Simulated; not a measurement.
**C$_{2}$H$_{6}$CuO (charge +1): density, localisation and related maps**

Input

```
crystal:
  periodic: [false, false, false]
  atoms:
    - {symbol: C, position_ang: [1.482022, -0.021351, -0.118655]}
    - {symbol: C, position_ang: [0.837209, -0.137089, -1.339399]}
    - {symbol: Cu, position_ang: [-0.528404, 0.296931, 0.126695]}
    - {symbol: O, position_ang: [-2.215596, 0.672656, 0.980106]}
    - {symbol: H, position_ang: [0.538848, -1.123944, -1.737520]}
    - {symbol: H, position_ang: [0.791948, 0.712098, -2.045253]}
    - {symbol: H, position_ang: [1.716217, -0.912641, 0.491393]}
    - {symbol: H, position_ang: [-2.829502, 0.014545, 1.361712]}
    - {symbol: H, position_ang: [-2.617094, 1.555403, 1.103278]}
    - {symbol: H, position_ang: [1.969382, 0.923391, 0.183584]}
basis:
  gaussian:
    orbitals: def2-TZVPD
total_charge: 1
hamiltonian:
  xc: pbe0
output: {forces: true, orbitals: {seedname: orbitals}}
```

Run with:

```sh
dft run input.yaml --threads 2 --pin off --max-ram 4350MiB --events-out events.jsonl --progress --plain --runs-dir runs
```

Geometry: PBE-D3(BJ)/def2-SVP.

Method: isolated molecule in a Gaussian basis; Kohn-Sham density functional theory, functional PBE0.

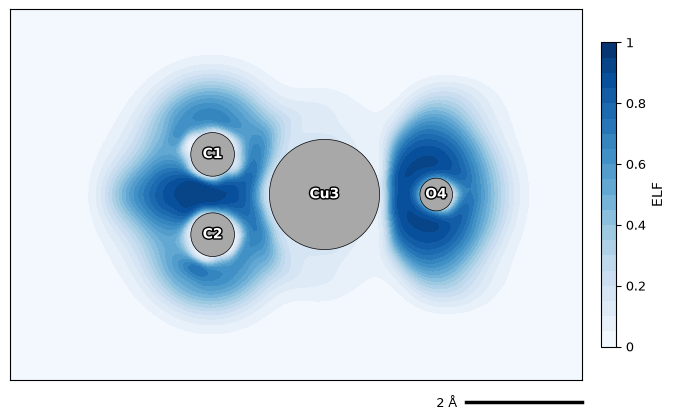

Figure 1. ELF on the plane of atoms C2, C1 and Cu3. Grey discs cover the atomic cores.

What does the map show?

Answer.
- Atoms in the plane: C, Cu and O.
- C–C (1.39 Å): the ELF peaks at about 0.95 between the atoms (a covalent bond).
- Cu–O (1.93 Å): the ELF peaks at about 0.90 in the valence shell of O, 0.6 Å from its nucleus, and is about 0.15 at the midpoint.
- C–Cu (2.05 Å): the ELF peaks at about 0.75 in the valence shell of C, 0.7 Å from its nucleus, and is about 0.30 at the midpoint.

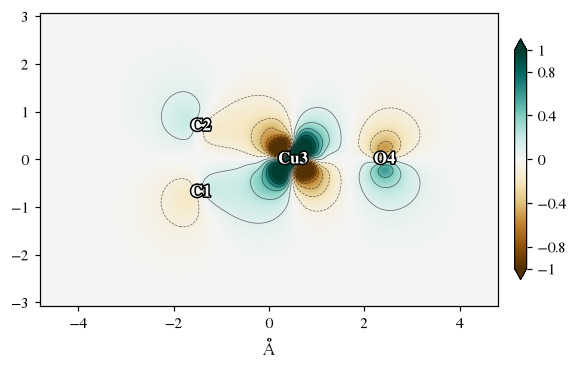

Figure 2. The HOMO−1 on the plane of atoms C1, Cu3 and O4 (values in Å⁻³ᐟ²; the overall sign is arbitrary).

Where does this orbital lie, and at what energy?

Answer. Its weight (Hirshfeld) is mainly on Cu3 (about 80 %) and O4 (about 10 %). Its energy is −13.70 eV.

The run behind this (10 atoms in its input) took 7.8 s (wall time) on 2 threads of Arm Neoverse V1. The host was shared with other jobs. The program was a development build.
